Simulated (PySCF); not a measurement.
# C5H10GaN: a tour of settings

Aim: see how C5H10GaN (`CC#[N+][GaH2-][CH]1CC1`) answers to the choice of functional, basis, grid and SCF options.

Programs: PySCF 2.14.0, with density-fitted response routines of our own. Each step states its level of theory. These are calculated values for one molecule, in the gas phase or a continuum, unless marked as measured. Atoms are numbered from 0 throughout.

## Step 1: Starting geometry

17 atoms, charge 0, multiplicity 1; geometry from: GFN2-xTB.

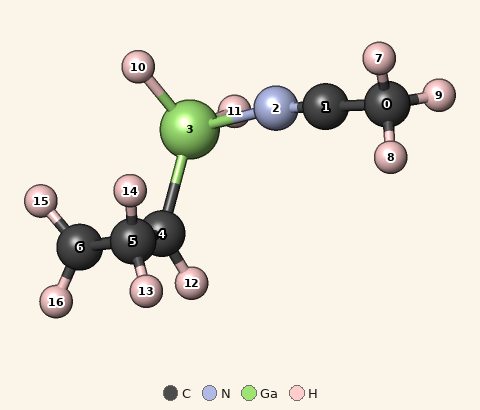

The starting geometry (carbon dark grey, nitrogen light blue, gallium green, hydrogen pink), atoms numbered.

## Step 2: Nuclear shieldings: PBE0/pcSseg-1

The job: settings as JSON, then the geometry in Å.

```
{"job": {"kind": "nmr", "xc": "PBE0", "basis": "pcSseg-1"}, "charge": 0, "multiplicity": 1}
C      3.526718     0.425589     0.100913
C      2.174279     0.484756    -0.342582
N      1.085934     0.536956    -0.704027
Ga    -0.868819     0.349144    -1.162667
C     -1.481905    -0.886833     0.283103
C     -1.389781    -0.332097     1.687476
C     -2.722049    -0.461937     1.038084
H      3.866207     1.424465     0.374894
H      3.596935    -0.230935     0.968290
H      4.156017     0.036447    -0.699505
H     -1.221783     1.836655    -0.955234
H     -0.613817    -0.100399    -2.619422
H     -1.355944    -1.969021     0.222863
H     -1.146211    -1.001015     2.502402
H     -0.995129     0.672010     1.814655
H     -3.218872     0.453409     0.732256
H     -3.398778    -1.225165     1.398053
```

With the program's defaults for keys left out, this is: GIAO PBE0/pcSseg-1 NMR shielding, non-relativistic, gas phase.

Command:

```bash
> OMP_NUM_THREADS=1 python probes_run.py task.json out
```

This one command runs all jobs of the session in turn.

The log of the run:

```text
coarse grid: 63160 points
cycle   1  E = -2175.1857229977  dE =  2.675e-01  |g| = 1.023e+00  |ddm| = 3.755e+00
cycle   2  E = -2175.0310818279  dE =  1.546e-01  |g| = 1.364e+00  |ddm| = 1.288e+00
cycle   3  E = -2175.2785622244  dE = -2.475e-01  |g| = 3.551e-01  |ddm| = 8.730e-01
cycle   4  E = -2175.3027560678  dE = -2.419e-02  |g| = 9.930e-02  |ddm| = 2.257e-01
cycle   5  E = -2175.3045285096  dE = -1.772e-03  |g| = 1.413e-02  |ddm| = 7.049e-02
cycle   6  E = -2175.3045745251  dE = -4.602e-05  |g| = 5.239e-03  |ddm| = 1.617e-02
cycle   7  E = -2175.3045806817  dE = -6.157e-06  |g| = 9.566e-04  |ddm| = 5.274e-03
final grid: 134048 points
cycle   8  E = -2175.3045682647  dE =  1.197e-07  |g| = 1.335e-03  |ddm| = 2.551e-03
cycle   9  E = -2175.3045675963  dE =  6.685e-07  |g| = 2.256e-03  |ddm| = 2.727e-03
cycle  10  E = -2175.3045686086  dE = -1.012e-06  |g| = 4.464e-04  |ddm| = 1.625e-03
cycle  11  E = -2175.3045686510  dE = -4.240e-08  |g| = 4.802e-05  |ddm| = 2.604e-04
cycle  12  E = -2175.3045686515  dE = -4.902e-10  |g| = 6.588e-06  |ddm| = 4.251e-05
converged SCF energy = -2175.3045686515

GIAO shielding tensors (ppm)
atom      isotropic    diamagn.    paramagn.     s11        s22        s33       span
  0 C      186.133     249.570     -63.437    178.034    178.386    201.979     23.945
  1 C       58.813     273.506    -214.693    -46.802    -46.766    270.007    316.808
  2 N       15.552     339.209    -323.658   -141.463   -137.705    325.824    467.287
  3 Ga    1488.017    2638.356   -1150.339   1397.532   1468.986   1597.531    199.999
  4 C      191.196     250.607     -59.411    154.467    186.779    232.341     77.874
  5 C      184.095     249.857     -65.763    153.390    177.235    221.659     68.268
  6 C      182.616     256.999     -74.383    153.330    175.545    218.972     65.642
  7 H       29.414      26.362       3.052     24.481     27.125     36.636     12.155
  8 H       29.350      29.368      -0.018     24.145     27.910     35.995     11.850
  9 H       29.414      25.830       3.584     24.356     27.164     36.722     12.366
 10 H       28.406      30.098      -1.692     22.366     24.068     38.785     16.419
 11 H       27.516      29.081      -1.565     20.461     23.341     38.746     18.286
 12 H       32.090      32.840      -0.750     25.036     27.981     43.253     18.218
 13 H       31.181      31.501      -0.320     25.362     26.610     41.573     16.211
 14 H       31.551      32.867      -1.316     25.240     29.376     40.036     14.795
 15 H       31.367      31.935      -0.568     24.179     29.480     40.442     16.263
 16 H       31.090      30.959       0.130     24.805     26.583     41.881     17.077
```

It took 48 s on 1 thread of Arm Neoverse N1, shared host; peak memory 0.87 GiB.

The references, computed at this level on geometries of the same kind, shield at (ppm): 1H TMS 31.72, 13C TMS 186.9, 15N NH3 267.7. Their shielding less the atom's gives the shift. The references are single molecules in the gas phase, so shifts against H2O, NH3, PH3, H3PO4 or CFCl3 are not on the usual liquid scales and can be off by tens of ppm. Atoms listed in one row are averaged.

```
     atoms                                 environment  σ (ppm)  δ (ppm)
        C1                       nitrilium-type carbon     58.8    128.1
    C5, C6                  three-membered-ring carbon    183.4      3.6
        C0                methyl carbon α to a nitrile    186.1      0.8
        C4                  three-membered-ring carbon    191.2     -4.3
  H10, H11             hydrogen on a Ga bonded to C, N    27.96     3.76
H7, H8, H9  hydrogen on a methyl carbon α to a nitrile    29.39     2.32
  H13, H16    hydrogen on a three-membered-ring carbon    31.14     0.58
  H14, H15    hydrogen on a three-membered-ring carbon    31.46     0.26
       H12    hydrogen on a three-membered-ring carbon    32.09    -0.37
        N2            donor nitrogen of a Lewis adduct     15.6    252.2
       Ga3                      Ga bonded to C, N, 2 H     1488        –
```

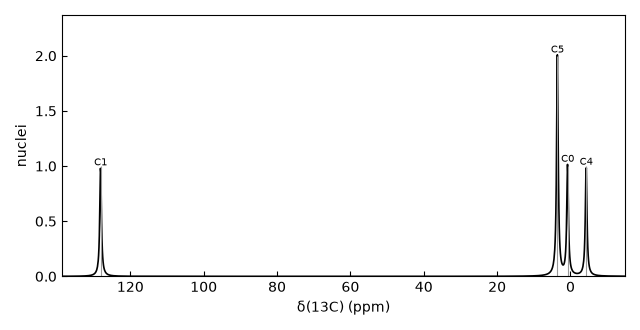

13C lines at the computed shifts, without couplings. Lines are broadened to a width of 0.53 ppm (Lorentzian).

Charges from the same density, by scheme (e):

```
 atoms  Mulliken    IAO  Hirshfeld  ESP fit
    C0     -0.19  -0.46      -0.06    -0.57
    C1      0.19   0.24       0.17     0.49
    N2     -0.45  -0.13      -0.08    -0.34
   Ga3      0.65   0.39       0.27     0.48
    C4     -0.61  -0.42      -0.18    -0.29
C5, C6     -0.21  -0.28      -0.11    -0.29
```

ESP fit charges:

C0 -0.57; C1 0.49; N2 -0.34; Ga3 0.48; C4 -0.29; C5 -0.33; C6 -0.26; H7 0.22; H8 0.21; H9 0.22; H10 -0.21; H11 -0.25; H12 0.13; H13 0.14; H14 0.12; H15 0.12; H16 0.13

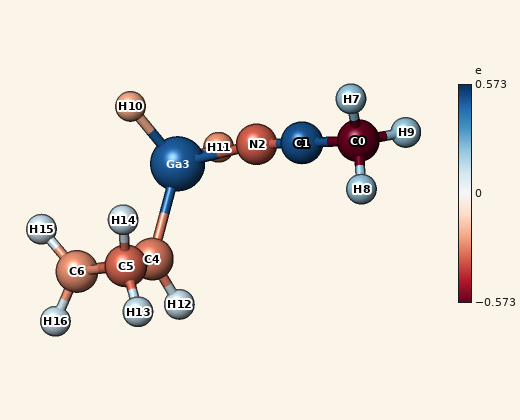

ESP fit charges, as colours on the atoms.

Mayer bond orders: C0–C1 1.06, C1–N2 2.78, N2–Ga3 0.25, Ga3–C4 0.73, C4–C5 0.94, C5–C6 0.99, C6–C4 0.95.

Ring of atoms C4, C5, C6: NICS(0) -44.4, NICS(1) -8.5, NICS(1)zz -24.1 ppm (means of both faces).

In rings of three or four atoms NICS is ruled by the nearby σ bonds, so it says little on aromaticity.

## Step 3: Excited states and response: PBE0/def2-SVPD

Settings changed since step 2:

```diff
@@ -1,2 +1,2 @@
-{"job": {"kind": "nmr", "xc": "PBE0", "basis": "pcSseg-1"}, "charge": 0, "multiplicity": 1}
+{"job": {"kind": "uv", "xc": "PBE0", "basis": "def2-SVPD", "nstates": 6, "ntriplets": 2}, "charge": 0, "multiplicity": 1}
 C      3.526718     0.425589     0.100913
```

With the program's defaults for keys left out, this is: TDDFT PBE0/def2-SVPD, vertical, gas phase, core orbitals frozen in the response.

The log of the run:

```text
coarse grid: 63160 points
cycle   1  E = -2175.0361397405  dE =  2.633e-01  |g| = 6.429e-01  |ddm| = 6.134e+00
cycle   2  E = -2174.8952679905  dE =  1.409e-01  |g| = 1.063e+00  |ddm| = 2.057e+00
cycle   3  E = -2175.1105681236  dE = -2.153e-01  |g| = 2.400e-01  |ddm| = 1.318e+00
cycle   4  E = -2175.1214516117  dE = -1.088e-02  |g| = 5.787e-02  |ddm| = 2.779e-01
cycle   5  E = -2175.1221380904  dE = -6.865e-04  |g| = 1.133e-02  |ddm| = 8.832e-02
cycle   6  E = -2175.1221694267  dE = -3.134e-05  |g| = 4.077e-03  |ddm| = 2.339e-02
cycle   7  E = -2175.1221734431  dE = -4.016e-06  |g| = 7.289e-04  |ddm| = 7.500e-03
final grid: 134048 points
cycle   8  E = -2175.1221662345  dE = -3.539e-08  |g| = 9.074e-04  |ddm| = 9.910e-03
cycle   9  E = -2175.1221660961  dE =  1.384e-07  |g| = 1.237e-03  |ddm| = 3.124e-03
cycle  10  E = -2175.1221664045  dE = -3.084e-07  |g| = 1.752e-04  |ddm| = 1.823e-03
cycle  11  E = -2175.1221664111  dE = -6.562e-09  |g| = 4.474e-05  |ddm| = 1.867e-04
cycle  12  E = -2175.1221664115  dE = -4.220e-10  |g| = 5.755e-06  |ddm| = 5.198e-05
converged SCF energy = -2175.1221664115

Static polarisability (au): isotropic 97.404, principal 79.059 94.415 118.737

Singlet excitations
state   eV       nm        f      main configurations
  1   5.0741    244.3   0.01965   H->L 0.64, H->L+1 0.33
  2   5.1328    241.6   0.03075   H->L+1 0.65, H->L 0.30
  3   5.4149    229.0   0.00975   H-1->L 0.85, H-1->L+1 0.12
  4   5.6469    219.6   0.01022   H->L+2 0.84, H-1->L+1 0.13
  5   5.6925    217.8   0.13415   H-1->L+1 0.70, H->L+2 0.14, H-1->L 0.10
  6   6.1159    202.7   0.01025   H-1->L+2 0.97

Triplet excitations (Tamm-Dancoff, eV): 4.8560 5.0189
```

Run time: 70 s. Hardware: 1 thread of Arm Neoverse N1, shared host; peak memory 1 GiB.

Frontier orbitals and where they lie:

```
orbital     eV                         atoms
 HOMO−3  -8.24     C5 26 %, C6 22 %, C4 19 %
 HOMO−2  -7.66     C4 39 %, C6 25 %, C5 18 %
 HOMO−1  -7.11  Ga3 36 %, H10 30 %, H11 17 %
   HOMO  -6.61    C4 29 %, Ga3 20 %, C5 15 %
   LUMO  -0.59     N2 35 %, C1 33 %, C0 14 %
 LUMO+1  -0.52     N2 35 %, C1 33 %, C0 14 %
 LUMO+2  -0.22     C0 35 %, C1 22 %, H8 10 %
```

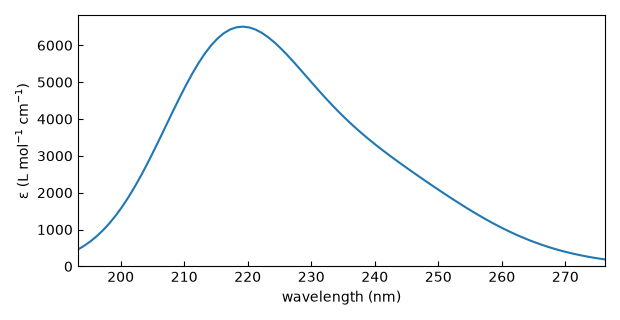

Absorption spectrum: each of the 6 states is a Gaussian band of 0.4 eV half-width at 1/e. Beyond the last state computed it falls off for lack of states.

Ground-state properties from the same run:

```
           property  computed
  dipole moment (D)      7.55
polarisability (Å³)     14.43
 HOMO–LUMO gap (eV)      6.03
      −ε(HOMO) (eV)      6.61
```

## Step 4: Indirect couplings: PBE/pcSseg-0

Settings changed since step 3:

```diff
@@ -1,2 +1,2 @@
-{"job": {"kind": "uv", "xc": "PBE0", "basis": "def2-SVPD", "nstates": 6, "ntriplets": 2}, "charge": 0, "multiplicity": 1}
+{"job": {"kind": "j", "xc": "PBE", "basis": "pcSseg-0", "scf": {"guess": "huckel"}}, "charge": 0, "multiplicity": 1}
 C      3.526718     0.425589     0.100913
```

Method: PBE/pcSseg-0 indirect spin-spin coupling, non-relativistic, gas phase.

The log of the run:

```text
final grid: 134048 points
cycle   1  E = -2159.1157943149  dE =  9.897e+00  |g| = 6.488e+00  |ddm| = 1.155e+01
cycle   2  E = -2107.8138258474  dE =  5.130e+01  |g| = 8.401e+00  |ddm| = 5.852e+01
cycle   3  E = -2080.6699975228  dE =  2.714e+01  |g| = 1.255e+01  |ddm| = 1.293e+02
cycle   4  E = -2167.4158280117  dE = -8.675e+01  |g| = 2.550e+00  |ddm| = 1.135e+02
cycle   5  E = -2166.4931844975  dE =  9.226e-01  |g| = 3.672e+00  |ddm| = 2.190e+01
cycle   6  E = -2169.5721638413  dE = -3.079e+00  |g| = 2.104e+00  |ddm| = 7.065e+00
cycle   7  E = -2172.6090520402  dE = -3.037e+00  |g| = 6.028e-01  |ddm| = 7.297e+00
cycle   8  E = -2172.6387392809  dE = -2.969e-02  |g| = 5.488e-01  |ddm| = 1.222e+00
cycle   9  E = -2172.7025114049  dE = -6.377e-02  |g| = 1.754e-01  |ddm| = 6.180e-01
cycle  10  E = -2172.7082187197  dE = -5.707e-03  |g| = 1.090e-01  |ddm| = 2.080e-01
cycle  11  E = -2172.7107929227  dE = -2.574e-03  |g| = 5.976e-02  |ddm| = 9.061e-02
cycle  12  E = -2172.7116626205  dE = -8.697e-04  |g| = 3.938e-02  |ddm| = 1.614e-01
cycle  13  E = -2172.7119868120  dE = -3.242e-04  |g| = 1.151e-02  |ddm| = 5.847e-02
cycle  14  E = -2172.7120188676  dE = -3.206e-05  |g| = 3.695e-03  |ddm| = 1.637e-02
cycle  15  E = -2172.7120223607  dE = -3.493e-06  |g| = 4.874e-04  |ddm| = 4.803e-03
cycle  16  E = -2172.7120224173  dE = -5.660e-08  |g| = 2.364e-04  |ddm| = 1.106e-03
cycle  17  E = -2172.7120224298  dE = -1.254e-08  |g| = 1.131e-04  |ddm| = 4.628e-04
cycle  18  E = -2172.7120224332  dE = -3.361e-09  |g| = 2.984e-05  |ddm| = 1.860e-04
cycle  19  E = -2172.7120224334  dE = -2.456e-10  |g| = 9.070e-06  |ddm| = 4.826e-05
converged SCF energy = -2172.7120224334

Indirect spin-spin couplings (Hz)
  i      j    bonds     total        FC       PSO       DSO        SD
  0 C    1 C    1    117.998   119.749    -1.970     0.219         -
  0 C    2 N    2      3.962     3.569     0.441     0.052    -0.100
  0 C    4 C    4     -0.859    -0.839     0.000    -0.020         -
  0 C    7 H    1    139.331   137.172     1.471     0.688         -
  0 C    8 H    1    139.731   137.576     1.462     0.692         -
  0 C    9 H    1    139.251   137.092     1.471     0.688         -
  0 C   10 H    4     -1.043    -0.896     0.047    -0.193         -
  0 C   11 H    4     -1.057    -0.926     0.043    -0.174         -
  1 C    2 N    1    -65.080   -59.618     0.005    -0.080    -5.387
  1 C    4 C    3      3.430     3.497    -0.042    -0.025         -
  1 C    5 C    4     -0.195    -0.188    -0.011     0.004         -
  1 C    6 C    4      0.468     0.533    -0.005    -0.060         -
  1 C    7 H    2    -14.181   -14.022    -0.081    -0.078         -
  1 C    8 H    2    -13.707   -13.553    -0.085    -0.069         -
  1 C    9 H    2    -14.073   -13.914    -0.083    -0.076         -
  1 C   10 H    3      5.449     5.488     0.280    -0.320         -
  1 C   11 H    3      5.339     5.381     0.242    -0.285         -
  1 C   12 H    4     -0.155    -0.050     0.000    -0.105         -
  1 C   14 H    5      0.152     0.157    -0.110     0.104         -
  1 C   16 H    5      0.196     0.345     0.090    -0.239         -
  2 N    4 C    2     -2.312    -2.402     0.049    -0.007     0.049
  2 N    5 C    3     -0.942    -0.938     0.008    -0.015     0.003
  2 N    6 C    3     -2.540    -2.567    -0.003     0.026     0.005
  2 N    7 H    3     -3.035    -3.092    -0.127     0.138     0.046
  2 N    8 H    3     -3.203    -3.263    -0.118     0.137     0.041
  2 N    9 H    3     -3.071    -3.128    -0.125     0.138     0.044
  2 N   10 H    2     -3.267    -3.168    -0.046    -0.004    -0.050
  2 N   11 H    2     -3.920    -3.821    -0.047    -0.012    -0.041
  2 N   12 H    3      0.178     0.171    -0.032     0.022     0.018
  2 N   16 H    4     -0.774    -0.841    -0.059     0.120     0.007
  4 C    5 C    1     21.846    22.125    -0.561     0.282         -
  4 C    6 C    1     23.514    23.828    -0.592     0.278         -
  4 C    7 H    5      0.589     0.679     0.042    -0.131         -
  4 C    8 H    5      2.248     2.234    -0.010     0.024         -
  4 C    9 H    5      0.346     0.427     0.035    -0.116         -
  4 C   10 H    2      9.025     9.597     0.032    -0.604         -
  4 C   11 H    2     13.457    14.174     0.049    -0.767         -
  4 C   12 H    1    161.532   158.806     1.362     1.364         -
  4 C   13 H    2     -3.731    -3.812     0.196    -0.115         -
  4 C   14 H    2     -1.658    -1.869     0.228    -0.017         -
  4 C   15 H    2     -1.899    -2.077     0.218    -0.040         -
  4 C   16 H    2     -3.819    -3.880     0.183    -0.122         -
  5 C    6 C    1     36.343    36.793    -0.678     0.229         -
  5 C   10 H    3      0.958     0.960     0.024    -0.025         -
  5 C   11 H    3      3.692     4.319     0.105    -0.733         -
  5 C   12 H    2     -3.684    -3.765     0.175    -0.093         -
  5 C   13 H    1    161.834   159.466     1.383     0.986         -
  5 C   14 H    1    159.500   157.069     1.352     1.079         -
  5 C   15 H    2     -3.934    -3.948     0.202    -0.188         -
  5 C   16 H    2     -3.505    -3.434     0.191    -0.261         -
  6 C   10 H    3      2.461     2.442     0.015     0.005         -
  6 C   11 H    3     -0.613    -0.106     0.082    -0.588         -
  6 C   12 H    2     -4.106    -4.180     0.171    -0.097         -
  6 C   13 H    2     -3.618    -3.553     0.195    -0.260         -
  6 C   14 H    2     -3.959    -3.986     0.203    -0.177         -
  6 C   15 H    1    162.190   159.879     1.278     1.033         -
  6 C   16 H    1    163.231   160.947     1.327     0.958         -
  7 H    8 H    2    -14.314   -12.973     1.306    -2.648         -
  7 H    9 H    2    -14.262   -12.912     1.314    -2.663         -
  7 H   10 H    5      2.367     2.584     0.053    -0.269         -
  7 H   11 H    5      0.319     0.901     0.222    -0.805         -
  7 H   12 H    6     -0.407     0.003     0.216    -0.626         -
  7 H   13 H    7     -0.167     0.007     0.101    -0.274         -
  7 H   15 H    7     -0.340     0.008     0.157    -0.505         -
  7 H   16 H    7     -0.373     0.018     0.239    -0.630         -
  8 H    9 H    2    -14.286   -12.943     1.308    -2.650         -
  8 H   10 H    5     -0.307     0.315     0.205    -0.827         -
  8 H   13 H    7      0.206     0.016    -0.155     0.345         -
  8 H   14 H    7      0.278     0.082    -0.170     0.366         -
  8 H   15 H    7     -0.280     0.068     0.172    -0.519         -
  9 H   10 H    5      0.455     1.108     0.228    -0.880         -
  9 H   11 H    5      2.735     2.877     0.032    -0.174         -
  9 H   12 H    6     -0.246    -0.015     0.099    -0.329         -
  9 H   13 H    7     -0.271     0.001     0.168    -0.439         -
  9 H   14 H    7     -0.293     0.005     0.171    -0.468         -
  9 H   15 H    7     -0.451     0.028     0.233    -0.712         -
  9 H   16 H    7     -0.348     0.054     0.240    -0.642         -
 10 H   11 H    2      1.505     5.954     0.473    -4.922         -
 10 H   12 H    3      0.043     2.748     0.699    -3.404         -
 10 H   13 H    4     -1.030    -0.150     0.482    -1.362         -
 10 H   14 H    4      1.003    -0.049    -0.470     1.522         -
 10 H   15 H    4      1.149    -0.039    -0.496     1.684         -
 10 H   16 H    4     -0.971    -0.167     0.463    -1.267         -
 11 H   12 H    3     -1.021    -0.133     0.144    -1.032         -
 11 H   13 H    4     -0.661     0.944     0.495    -2.100         -
 11 H   14 H    4     -1.994     0.576     0.458    -3.029         -
 11 H   15 H    4     -1.458     0.411     0.278    -2.147         -
 11 H   16 H    4     -1.154     0.115     0.393    -1.661         -
 12 H   13 H    3      6.041     5.844    -0.016     0.213         -
 12 H   14 H    3      2.668     3.942     1.013    -2.287         -
 12 H   15 H    3      2.541     3.843     1.023    -2.325         -
 12 H   16 H    3      6.205     6.006    -0.019     0.218         -
 13 H   14 H    2     -6.878    -5.929     1.359    -2.309         -
 13 H   15 H    3      1.217     2.637     1.031    -2.450         -
 13 H   16 H    3      5.236     5.369     0.092    -0.225         -
 14 H   15 H    3      5.436     5.179    -0.020     0.278         -
 14 H   16 H    3      1.361     2.769     1.024    -2.432         -
 15 H   16 H    2     -7.273    -6.230     1.396    -2.439         -
```

Wall time 33 s (1 thread of Arm Neoverse N1, shared host); peak memory 0.55 GiB.

The basis is not made for couplings: without tight functions at the nuclei these values are rough.

A choice of the couplings up to four bonds, sorted by the number of bonds, with means over like pairs; isotopes 13C, 1H, 15N:

```
   pair  bonds  J (Hz)  Fermi contact (Hz)  dihedral (°)
 C5–H13      1   162.5               160.2             –
 C4–H12      1   161.5               158.8             –
 C5–H14      1   160.8               158.5             –
  C0–H7      1   139.4               137.3             –
  C0–C1      1   118.0               119.7             –
  C1–N2      1   -65.1               -59.6             –
  C5–C6      1    36.3                36.8             –
  C4–C5      1    22.7                23.0             –
  H7–H8      2   -14.3               -12.9             –
  C1–H7      2   -14.0               -13.8             –
 C4–H10      2    11.2                11.9             –
H13–H14      2    -7.1                -6.1             –
  C0–N2      2     4.0                 3.6             –
 C5–H15      2    -3.9                -4.0             –
 C5–H12      2    -3.9                -4.0             –
 C4–H13      2    -3.8                -3.8             –
 N2–H10      2    -3.6                -3.5             –
H12–H13      3     6.1                 5.9             4
H14–H15      3     5.4                 5.2             0
 C1–H10      3     5.4                 5.4             –
H13–H16      3     5.2                 5.4             0
  C1–C4      3     3.4                 3.5             –
  N2–H7      3    -3.1                -3.2             –
 C5–H11      3     3.1                 3.4             –
H12–H14      3     2.6                 3.9           149
  N2–C5      3    -1.7                -1.8             –
H10–H13      4    -1.1                 0.0             –
 C0–H10      4    -1.0                -0.9             –
```

The spin-dipole term was solved for some atoms only; pairs without it lack that part.

The response was solved for the nuclei of C, H, N alone, so couplings that need other nuclei can be missing.

Quadrupole couplings from the field gradients of the same density:

```
atom  isotope  eQq/h (MHz)     η
 Ga3     69Ga         97.3  0.15
  N2      14N       -2.294  0.02
```

Shifts (PBE0/pcSseg-1, unscaled) and these couplings together give the proton spectrum at 400 MHz below. Couplings to quadrupolar nuclei are left out.

1H NMR δ 3.76 (br, 2H), 2.32 (s, 3H), 0.58 (ddd, J = 7.1, 6.1, 1.3 Hz, 2H), 0.26 (ddd, J = 7.1, 2.6, 1.3 Hz, 2H), -0.37 (tt, J = 6.1, 2.6 Hz, 1H). The letters are first-order; like nuclei with unlike couplings give more lines.

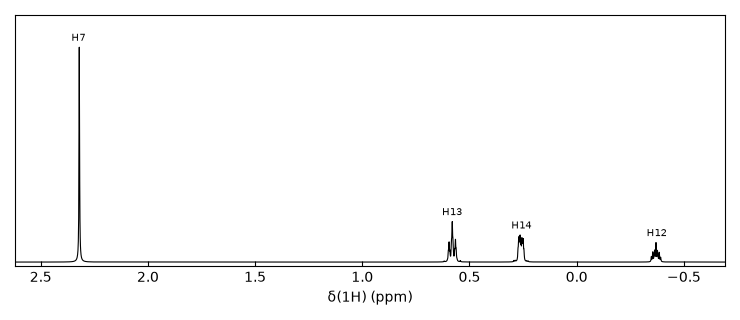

Simulated proton spectrum at 400 MHz, by exact diagonalisation of each spin system; lines 1.2 Hz wide, exchangeable protons uncoupled, protons on B, Al or Ga left out.

[end of part 1 of 2]
